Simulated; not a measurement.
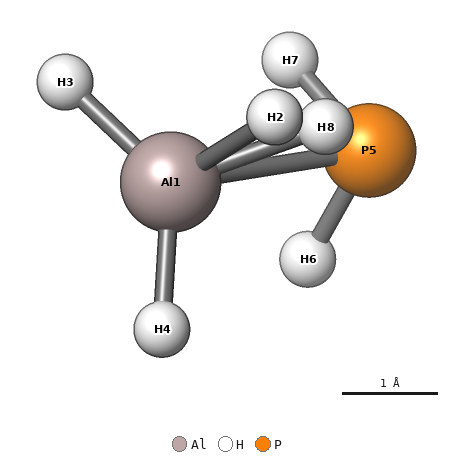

*The starting structure (ball-and-stick view, seen at a tilt; atoms are numbered from 1 in the order of the input). Sticks mark near contacts.*

Bond lengths as drawn: Al–H 1.58 to 1.74 Å, Al–P 2.63 Å and H–P 1.43 Å.

# Molecular dynamics, with input and output: AlPH6 (part 1 of 3)

The run: molecular dynamics of AlPH6. Method and program: RKS r2SCAN-D4/def2-SVP.

It belongs to a series of runs on one base structure; here: dynamics from the highest image of the converged band. Figures and captions count atoms from 1; the log counts them from 0 in places.

The program's output
```
Engine: dft, aarch64-unknown-linux-gnu
Functional definition: r2SCAN
  parameter k0 = 0.174
  parameter k1 = 0.065
  parameter a1 = 4.9479
  exchange = r2scan_x(k0 = k0, k1 = k1, a1 = a1)
  correlation = r2scan_c
748 factors; their error is unknown
mean field evaluation 1: about -15974.2437 eV, gradient 1.2e1 eV
mean field evaluation 2: about -15974.7747 eV, gradient 5.3e0 eV
mean field evaluation 4: about -15974.8809 eV, gradient 3.3e-1 eV
mean field evaluation 8: about -15974.8563 eV, gradient 9.7e-3 eV
mean field -15974.85633774 eV, -587.0651422654 hartree, gradient 1.7e-5 eV, S^2 0.000000; 0 other end points of the search recorded, 0 dependent functions left out
the calculation of the forces begins
reference -15974.85634868 eV, -587.0651426676 hartree; 17, 17 occupied and 49, 49 virtual orbitals, 748 factors
md step     0: t =     0.00 fs  T =   100.0 K  F+E_penalty+E_count = -15974.88807252 eV  E_kin = 0.077556 eV  conserved = -15974.81051652 eV  (24 SCF iters)
these checks for a lower state are left out or cut short: starts, cluster_reference, orbital_swaps, neighbouring_geometries, increment
748 factors; their error is unknown
mean field evaluation 16: about -15974.8802 eV, gradient 4.2e-4 eV
mean field -15974.85511817 eV, -587.0650974472 hartree, gradient 1.1e-5 eV, S^2 0.000000; 0 other end points of the search recorded, 0 dependent functions left out
the calculation of the forces begins
reference -15974.85512911 eV, -587.0650978491 hartree; 17, 17 occupied and 49, 49 virtual orbitals, 748 factors
md step     1: t =     0.50 fs  T =    98.5 K  F+E_penalty+E_count = -15974.88686843 eV  E_kin = 0.076358 eV  conserved = -15974.81051076 eV  (29 SCF iters)
[... from here on the SCF iterations and repeated set-up lines of each step are left out, up to the last step ...]
md step     2: t =     1.00 fs  T =    94.0 K  F+E_penalty+E_count = -15974.88336747 eV  E_kin = 0.072888 eV  conserved = -15974.81047989 eV  (30 SCF iters)
md step     3: t =     1.50 fs  T =    87.2 K  F+E_penalty+E_count = -15974.87807908 eV  E_kin = 0.067651 eV  conserved = -15974.81042848 eV  (29 SCF iters)
md step     4: t =     2.00 fs  T =    79.2 K  F+E_penalty+E_count = -15974.87182990 eV  E_kin = 0.061463 eV  conserved = -15974.81036685 eV  (29 SCF iters)
md step     5: t =     2.50 fs  T =    71.3 K  F+E_penalty+E_count = -15974.86559970 eV  E_kin = 0.055291 eV  conserved = -15974.81030911 eV  (29 SCF iters)
md step     6: t =     3.00 fs  T =    64.5 K  F+E_penalty+E_count = -15974.86030068 eV  E_kin = 0.050031 eV  conserved = -15974.81026935 eV  (22 SCF iters)
md step     7: t =     3.50 fs  T =    59.7 K  F+E_penalty+E_count = -15974.85655938 eV  E_kin = 0.046302 eV  conserved = -15974.81025718 eV  (22 SCF iters)
md step     8: t =     4.00 fs  T =    57.1 K  F+E_penalty+E_count = -15974.85456867 eV  E_kin = 0.044294 eV  conserved = -15974.81027443 eV  (22 SCF iters)
md step     9: t =     4.50 fs  T =    56.4 K  F+E_penalty+E_count = -15974.85405937 eV  E_kin = 0.043745 eV  conserved = -15974.81031461 eV  (22 SCF iters)
md step    10: t =     5.00 fs  T =    56.8 K  F+E_penalty+E_count = -15974.85439962 eV  E_kin = 0.044034 eV  conserved = -15974.81036535 eV  (29 SCF iters)
md step    11: t =     5.50 fs  T =    57.2 K  F+E_penalty+E_count = -15974.85478579 eV  E_kin = 0.044373 eV  conserved = -15974.81041259 eV  (29 SCF iters)
md step    12: t =     6.00 fs  T =    56.8 K  F+E_penalty+E_count = -15974.85446122 eV  E_kin = 0.044016 eV  conserved = -15974.81044476 eV  (29 SCF iters)
md step    13: t =     6.50 fs  T =    54.7 K  F+E_penalty+E_count = -15974.85289885 eV  E_kin = 0.042443 eV  conserved = -15974.81045541 eV  (29 SCF iters)
md step    14: t =     7.00 fs  T =    50.9 K  F+E_penalty+E_count = -15974.84990653 eV  E_kin = 0.039463 eV  conserved = -15974.81044377 eV  (29 SCF iters)
md step    15: t =     7.50 fs  T =    45.4 K  F+E_penalty+E_count = -15974.84564393 eV  E_kin = 0.035230 eV  conserved = -15974.81041372 eV  (29 SCF iters)
md step    16: t =     8.00 fs  T =    38.9 K  F+E_penalty+E_count = -15974.84056530 eV  E_kin = 0.030193 eV  conserved = -15974.81037213 eV  (29 SCF iters)
md step    17: t =     8.50 fs  T =    32.2 K  F+E_penalty+E_count = -15974.83531415 eV  E_kin = 0.024987 eV  conserved = -15974.81032687 eV  (25 SCF iters)
md step    18: t =     9.00 fs  T =    26.2 K  F+E_penalty+E_count = -15974.83059910 eV  E_kin = 0.020314 eV  conserved = -15974.81028542 eV  (22 SCF iters)
md step    19: t =     9.50 fs  T =    21.7 K  F+E_penalty+E_count = -15974.82707359 eV  E_kin = 0.016820 eV  conserved = -15974.81025402 eV  (22 SCF iters)
md step    20: t =    10.00 fs  T =    19.3 K  F+E_penalty+E_count = -15974.82523542 eV  E_kin = 0.014998 eV  conserved = -15974.81023694 eV  (22 SCF iters)
md step    21: t =    10.50 fs  T =    19.5 K  F+E_penalty+E_count = -15974.82535598 eV  E_kin = 0.015120 eV  conserved = -15974.81023642 eV  (22 SCF iters)
md step    22: t =    11.00 fs  T =    22.2 K  F+E_penalty+E_count = -15974.82744386 eV  E_kin = 0.017191 eV  conserved = -15974.81025240 eV  (21 SCF iters)
md step    23: t =    11.50 fs  T =    27.0 K  F+E_penalty+E_count = -15974.83124591 eV  E_kin = 0.020963 eV  conserved = -15974.81028248 eV  (22 SCF iters)
md step    24: t =    12.00 fs  T =    33.5 K  F+E_penalty+E_count = -15974.83628603 eV  E_kin = 0.025964 eV  conserved = -15974.81032219 eV  (30 SCF iters)
md step    25: t =    12.50 fs  T =    40.7 K  F+E_penalty+E_count = -15974.84193961 eV  E_kin = 0.031575 eV  conserved = -15974.81036493 eV  (29 SCF iters)
md step    26: t =    13.00 fs  T =    47.9 K  F+E_penalty+E_count = -15974.84753947 eV  E_kin = 0.037137 eV  conserved = -15974.81040278 eV  (29 SCF iters)
md step    27: t =    13.50 fs  T =    54.3 K  F+E_penalty+E_count = -15974.85250282 eV  E_kin = 0.042075 eV  conserved = -15974.81042738 eV  (28 SCF iters)
md step    28: t =    14.00 fs  T =    59.4 K  F+E_penalty+E_count = -15974.85646295 eV  E_kin = 0.046031 eV  conserved = -15974.81043149 eV  (28 SCF iters)
md step    29: t =    14.50 fs  T =    63.1 K  F+E_penalty+E_count = -15974.85938081 eV  E_kin = 0.048970 eV  conserved = -15974.81041094 eV  (29 SCF iters)
md step    30: t =    15.00 fs  T =    66.1 K  F+E_penalty+E_count = -15974.86160614 eV  E_kin = 0.051239 eV  conserved = -15974.81036675 eV  (28 SCF iters)
md step    31: t =    15.50 fs  T =    69.1 K  F+E_penalty+E_count = -15974.86385848 eV  E_kin = 0.053553 eV  conserved = -15974.81030564 eV  (28 SCF iters)
md step    32: t =    16.00 fs  T =    73.3 K  F+E_penalty+E_count = -15974.86711555 eV  E_kin = 0.056875 eV  conserved = -15974.81024008 eV  (29 SCF iters)
md step    33: t =    16.50 fs  T =    80.2 K  F+E_penalty+E_count = -15974.87241893 eV  E_kin = 0.062234 eV  conserved = -15974.81018511 eV  (28 SCF iters)
md step    34: t =    17.00 fs  T =    90.9 K  F+E_penalty+E_count = -15974.88064184 eV  E_kin = 0.070487 eV  conserved = -15974.81015443 eV  (28 SCF iters)
md step    35: t =    17.50 fs  T =   105.9 K  F+E_penalty+E_count = -15974.89228232 eV  E_kin = 0.082127 eV  conserved = -15974.81015532 eV  (28 SCF iters)
md step    36: t =    18.00 fs  T =   125.3 K  F+E_penalty+E_count = -15974.90734878 eV  E_kin = 0.097161 eV  conserved = -15974.81018771 eV  (26 SCF iters)
md step    37: t =    18.50 fs  T =   148.4 K  F+E_penalty+E_count = -15974.92536693 eV  E_kin = 0.115123 eV  conserved = -15974.81024430 eV  (28 SCF iters)
md step    38: t =    19.00 fs  T =   174.3 K  F+E_penalty+E_count = -15974.94549703 eV  E_kin = 0.135183 eV  conserved = -15974.81031430 eV  (28 SCF iters)
md step    39: t =    19.50 fs  T =   201.6 K  F+E_penalty+E_count = -15974.96670696 eV  E_kin = 0.156319 eV  conserved = -15974.81038800 eV  (28 SCF iters)
md step    40: t =    20.00 fs  T =   228.8 K  F+E_penalty+E_count = -15974.98793270 eV  E_kin = 0.177473 eV  conserved = -15974.81046008 eV  (28 SCF iters)
md step    41: t =    20.50 fs  T =   254.8 K  F+E_penalty+E_count = -15975.00817527 eV  E_kin = 0.197645 eV  conserved = -15974.81053040 eV  (28 SCF iters)
md step    42: t =    21.00 fs  T =   278.4 K  F+E_penalty+E_count = -15975.02652170 eV  E_kin = 0.215920 eV  conserved = -15974.81060160 eV  (27 SCF iters)
md step    43: t =    21.50 fs  T =   298.4 K  F+E_penalty+E_count = -15975.04211922 eV  E_kin = 0.231443 eV  conserved = -15974.81067606 eV  (27 SCF iters)
md step    44: t =    22.00 fs  T =   313.8 K  F+E_penalty+E_count = -15975.05415547 eV  E_kin = 0.243407 eV  conserved = -15974.81074838 eV  (27 SCF iters)
md step    45: t =    22.50 fs  T =   323.8 K  F+E_penalty+E_count = -15975.06193604 eV  E_kin = 0.251133 eV  conserved = -15974.81080345 eV  (27 SCF iters)
md step    46: t =    23.00 fs  T =   327.9 K  F+E_penalty+E_count = -15975.06510858 eV  E_kin = 0.254292 eV  conserved = -15974.81081645 eV  (25 SCF iters)
md step    47: t =    23.50 fs  T =   326.5 K  F+E_penalty+E_count = -15975.06401047 eV  E_kin = 0.253250 eV  conserved = -15974.81076042 eV  (26 SCF iters)
md step    48: t =    24.00 fs  T =   321.6 K  F+E_penalty+E_count = -15975.06004087 eV  E_kin = 0.249423 eV  conserved = -15974.81061795 eV  (25 SCF iters)
md step    49: t =    24.50 fs  T =   316.5 K  F+E_penalty+E_count = -15975.05585094 eV  E_kin = 0.245447 eV  conserved = -15974.81040440 eV  (24 SCF iters)
md step    50: t =    25.00 fs  T =   315.7 K  F+E_penalty+E_count = -15975.05505404 eV  E_kin = 0.244878 eV  conserved = -15974.81017602 eV  (24 SCF iters)
md step    51: t =    25.50 fs  T =   324.1 K  F+E_penalty+E_count = -15975.06134767 eV  E_kin = 0.251331 eV  conserved = -15974.81001660 eV  (24 SCF iters)
md step    52: t =    26.00 fs  T =   344.6 K  F+E_penalty+E_count = -15975.07725334 eV  E_kin = 0.267251 eV  conserved = -15974.81000184 eV  (24 SCF iters)
md step    53: t =    26.50 fs  T =   377.6 K  F+E_penalty+E_count = -15975.10300151 eV  E_kin = 0.292843 eV  conserved = -15974.81015812 eV  (24 SCF iters)
md step    54: t =    27.00 fs  T =   420.0 K  F+E_penalty+E_count = -15975.13616807 eV  E_kin = 0.325727 eV  conserved = -15974.81044141 eV  (24 SCF iters)
md step    55: t =    27.50 fs  T =   466.2 K  F+E_penalty+E_count = -15975.17233903 eV  E_kin = 0.361580 eV  conserved = -15974.81075897 eV  (25 SCF iters)
md step    56: t =    28.00 fs  T =   509.9 K  F+E_penalty+E_count = -15975.20650580 eV  E_kin = 0.395492 eV  conserved = -15974.81101403 eV  (25 SCF iters)
md step    57: t =    28.50 fs  T =   545.9 K  F+E_penalty+E_count = -15975.23453744 eV  E_kin = 0.423392 eV  conserved = -15974.81114546 eV  (24 SCF iters)
md step    58: t =    29.00 fs  T =   571.2 K  F+E_penalty+E_count = -15975.25413823 eV  E_kin = 0.442995 eV  conserved = -15974.81114305 eV  (26 SCF iters)
md step    59: t =    29.50 fs  T =   585.4 K  F+E_penalty+E_count = -15975.26504974 eV  E_kin = 0.454011 eV  conserved = -15974.81103859 eV  (26 SCF iters)
md step    60: t =    30.00 fs  T =   590.2 K  F+E_penalty+E_count = -15975.26861334 eV  E_kin = 0.457730 eV  conserved = -15974.81088303 eV  (27 SCF iters)
md step    61: t =    30.50 fs  T =   588.3 K  F+E_penalty+E_count = -15975.26702280 eV  E_kin = 0.456299 eV  conserved = -15974.81072415 eV  (27 SCF iters)
md step    62: t =    31.00 fs  T =   582.8 K  F+E_penalty+E_count = -15975.26260097 eV  E_kin = 0.452007 eV  conserved = -15974.81059404 eV  (26 SCF iters)
md step    63: t =    31.50 fs  T =   576.1 K  F+E_penalty+E_count = -15975.25730007 eV  E_kin = 0.446796 eV  conserved = -15974.81050401 eV  (26 SCF iters)
md step    64: t =    32.00 fs  T =   570.0 K  F+E_penalty+E_count = -15975.25249808 eV  E_kin = 0.442047 eV  conserved = -15974.81045058 eV  (27 SCF iters)
md step    65: t =    32.50 fs  T =   565.6 K  F+E_penalty+E_count = -15975.24903909 eV  E_kin = 0.438618 eV  conserved = -15974.81042066 eV  (26 SCF iters)
md step    66: t =    33.00 fs  T =   563.5 K  F+E_penalty+E_count = -15975.24741223 eV  E_kin = 0.437011 eV  conserved = -15974.81040140 eV  (25 SCF iters)
md step    67: t =    33.50 fs  T =   564.2 K  F+E_penalty+E_count = -15975.24793804 eV  E_kin = 0.437553 eV  conserved = -15974.81038497 eV  (27 SCF iters)
md step    68: t =    34.00 fs  T =   568.0 K  F+E_penalty+E_count = -15975.25088225 eV  E_kin = 0.440511 eV  conserved = -15974.81037107 eV  (27 SCF iters)
md step    69: t =    34.50 fs  T =   575.2 K  F+E_penalty+E_count = -15975.25646336 eV  E_kin = 0.446098 eV  conserved = -15974.81036551 eV  (26 SCF iters)
md step    70: t =    35.00 fs  T =   585.9 K  F+E_penalty+E_count = -15975.26476675 eV  E_kin = 0.454389 eV  conserved = -15974.81037816 eV  (27 SCF iters)
md step    71: t =    35.50 fs  T =   599.8 K  F+E_penalty+E_count = -15975.27559923 eV  E_kin = 0.465180 eV  conserved = -15974.81041970 eV  (26 SCF iters)
md step    72: t =    36.00 fs  T =   616.1 K  F+E_penalty+E_count = -15975.28833480 eV  E_kin = 0.477837 eV  conserved = -15974.81049797 eV  (25 SCF iters)
md step    73: t =    36.50 fs  T =   633.3 K  F+E_penalty+E_count = -15975.30180586 eV  E_kin = 0.491191 eV  conserved = -15974.81061481 eV  (25 SCF iters)
md step    74: t =    37.00 fs  T =   649.3 K  F+E_penalty+E_count = -15975.31429376 eV  E_kin = 0.503533 eV  conserved = -15974.81076070 eV  (24 SCF iters)
md step    75: t =    37.50 fs  T =   661.2 K  F+E_penalty+E_count = -15975.32368376 eV  E_kin = 0.512770 eV  conserved = -15974.81091418 eV  (24 SCF iters)
md step    76: t =    38.00 fs  T =   666.3 K  F+E_penalty+E_count = -15975.32781378 eV  E_kin = 0.516774 eV  conserved = -15974.81103996 eV  (25 SCF iters)
md step    77: t =    38.50 fs  T =   662.7 K  F+E_penalty+E_count = -15975.32502144 eV  E_kin = 0.513929 eV  conserved = -15974.81109288 eV  (24 SCF iters)
md step    78: t =    39.00 fs  T =   649.6 K  F+E_penalty+E_count = -15975.31481459 eV  E_kin = 0.503782 eV  conserved = -15974.81103297 eV  (25 SCF iters)
md step    79: t =    39.50 fs  T =   628.7 K  F+E_penalty+E_count = -15975.29844335 eV  E_kin = 0.487598 eV  conserved = -15974.81084576 eV  (25 SCF iters)
md step    80: t =    40.00 fs  T =   604.1 K  F+E_penalty+E_count = -15975.27906193 eV  E_kin = 0.468499 eV  conserved = -15974.81056317 eV  (25 SCF iters)
md step    81: t =    40.50 fs  T =   581.4 K  F+E_penalty+E_count = -15975.26118829 eV  E_kin = 0.450919 eV  conserved = -15974.81026903 eV  (25 SCF iters)
md step    82: t =    41.00 fs  T =   566.5 K  F+E_penalty+E_count = -15975.24941815 eV  E_kin = 0.439348 eV  conserved = -15974.81007048 eV  (25 SCF iters)
md step    83: t =    41.50 fs  T =   563.2 K  F+E_penalty+E_count = -15975.24682154 eV  E_kin = 0.436775 eV  conserved = -15974.81004656 eV  (26 SCF iters)
md step    84: t =    42.00 fs  T =   571.9 K  F+E_penalty+E_count = -15975.25377445 eV  E_kin = 0.443570 eV  conserved = -15974.81020454 eV  (26 SCF iters)
md step    85: t =    42.50 fs  T =   589.7 K  F+E_penalty+E_count = -15975.26785470 eV  E_kin = 0.457379 eV  conserved = -15974.81047582 eV  (26 SCF iters)
md step    86: t =    43.00 fs  T =   611.3 K  F+E_penalty+E_count = -15975.28485691 eV  E_kin = 0.474101 eV  conserved = -15974.81075588 eV  (26 SCF iters)
md step    87: t =    43.50 fs  T =   631.0 K  F+E_penalty+E_count = -15975.30035097 eV  E_kin = 0.489392 eV  conserved = -15974.81095877 eV  (26 SCF iters)
md step    88: t =    44.00 fs  T =   644.6 K  F+E_penalty+E_count = -15975.31100123 eV  E_kin = 0.499955 eV  conserved = -15974.81104661 eV  (27 SCF iters)
md step    89: t =    44.50 fs  T =   650.1 K  F+E_penalty+E_count = -15975.31518776 eV  E_kin = 0.504160 eV  conserved = -15974.81102817 eV  (26 SCF iters)
md step    90: t =    45.00 fs  T =   647.3 K  F+E_penalty+E_count = -15975.31292595 eV  E_kin = 0.501986 eV  conserved = -15974.81093963 eV  (26 SCF iters)
md step    91: t =    45.50 fs  T =   637.7 K  F+E_penalty+E_count = -15975.30537171 eV  E_kin = 0.494555 eV  conserved = -15974.81081706 eV  (26 SCF iters)
md step    92: t =    46.00 fs  T =   623.5 K  F+E_penalty+E_count = -15975.29428089 eV  E_kin = 0.483595 eV  conserved = -15974.81068612 eV  (26 SCF iters)
md step    93: t =    46.50 fs  T =   607.4 K  F+E_penalty+E_count = -15975.28161079 eV  E_kin = 0.471051 eV  conserved = -15974.81056013 eV  (27 SCF iters)
md step    94: t =    47.00 fs  T =   591.6 K  F+E_penalty+E_count = -15975.26929126 eV  E_kin = 0.458846 eV  conserved = -15974.81044493 eV  (27 SCF iters)
md step    95: t =    47.50 fs  T =   578.6 K  F+E_penalty+E_count = -15975.25911358 eV  E_kin = 0.448770 eV  conserved = -15974.81034394 eV  (27 SCF iters)
```

Run time: the r2SCAN-D4/def2-SVP dynamics run behind this (8 atoms in its input) took 9.5 min on one thread of Arm Neoverse V1, with a peak memory of 0.12 GiB. Launch command: `dft run input.yaml --threads 1 --pin off --max-ram 2048MiB --backend cpu --events-out ev --progress --plain --runs-dir out`. The host was shared with other jobs. The program was a development build.
